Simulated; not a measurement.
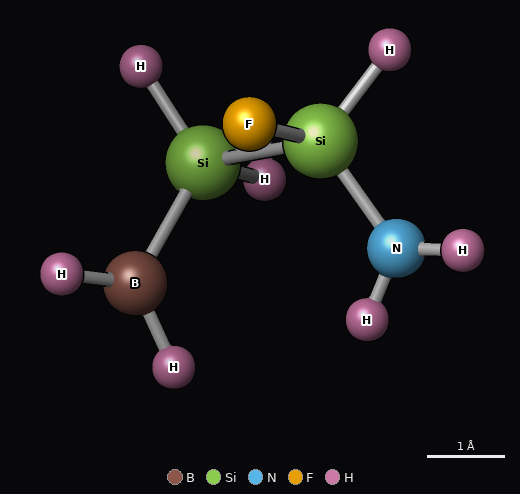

Starting structure of BSi2NH7F. Style: ball-and-stick. Shown at a tilt.

The start comes from PBE-D4/def2-SVP.

All numbers below come from RKS PBE0-D4/def2-TZVP.

Input
```yaml
crystal:
  periodic: [false, false, false]
  atoms:
    - {symbol: B, position_ang: [-0.885923, 1.111741, 1.409684]}
    - {symbol: Si, position_ang: [-1.048143, 0.953048, -0.558726]}
    - {symbol: Si, position_ang: [0.932245, -0.333188, -0.814247]}
    - {symbol: N, position_ang: [0.687340, -1.820882, 0.021646]}
    - {symbol: F, position_ang: [2.145045, 0.609880, -0.199470]}
    - {symbol: H, position_ang: [-1.253905, 0.195746, 2.125133]}
    - {symbol: H, position_ang: [-0.289738, 2.036981, 1.923698]}
    - {symbol: H, position_ang: [-2.185999, 0.126745, -1.097971]}
    - {symbol: H, position_ang: [-0.891452, 2.213163, -1.367112]}
    - {symbol: H, position_ang: [1.352604, -0.666731, -2.217930]}
    - {symbol: H, position_ang: [1.304894, -2.624229, -0.115574]}
    - {symbol: H, position_ang: [0.210131, -1.857473, 0.924871]}
basis:
  gaussian: {orbitals: def2-TZVP}
hamiltonian: {xc: pbe0, dispersion: d4}
relax: {f_tol: 0.005, max_steps: 150}
```

Command:
```bash
dft run in.yaml --threads 4 --pin off --events-out ev --progress --plain --max-ram 10444MiB
```

Q: Predict the outcome.

A: Over 11 accepted moves (12 points after the start) the energy falls by 1.79 kcal/mol. Largest force component: 0.84 eV/Å at the start, 0.0043 eV/Å at the end. The line search rejected the trial step at point 9 of the run, counted from 0. The largest move after the best rigid fit is that of H7, 0.20 Å. Largest moves by element: H 0.20 Å, F 0.17 Å, B 0.10 Å, Si 0.08 Å, N 0.07 Å. Some distances before and after: Si3–F5 1.655 → 1.611 Å, Si3–N4 1.724 → 1.699 Å, B1–H6 1.219 → 1.197 Å, B1–H7 1.215 → 1.194 Å. Among the angles between lasting bonds that change: B1–Si2–Si3 94.7° → 100.6°, B1–Si2–H8 117.5° → 114.6°.

Final geometry:

```xyz
12

B    -0.9718    1.1505    1.4482
Si   -0.9767    0.9497   -0.5277
Si    0.9537   -0.3666   -0.8357
N     0.7585   -1.8195    0.0221
F     2.1984    0.5273   -0.3394
H    -1.3696    0.2613    2.1445
H    -0.4719    2.0941    1.9831
H    -2.1220    0.1671   -1.0696
H    -0.8222    2.2106   -1.3024
H     1.2696   -0.7255   -2.2404
H     1.3056   -2.6405   -0.1777
H     0.3255   -1.8636    0.9289
```

The end point in the same view:

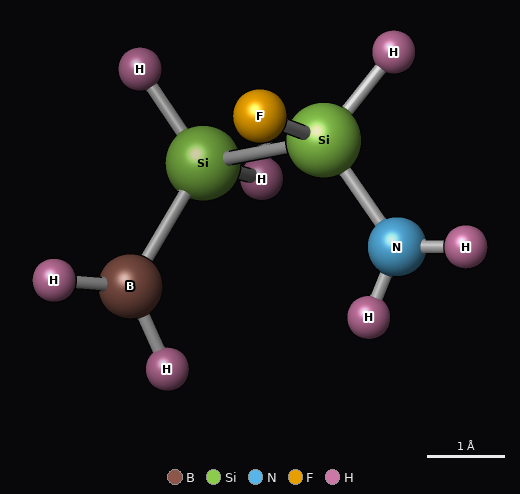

Run time: a run of the PBE0-D4/def2-TZVP relaxation behind this (12 atoms in its input) needed 64 s of wall time on 4 threads of Intel Xeon Platinum 8488C. The host was shared, so the time is rough. The program was a development build.
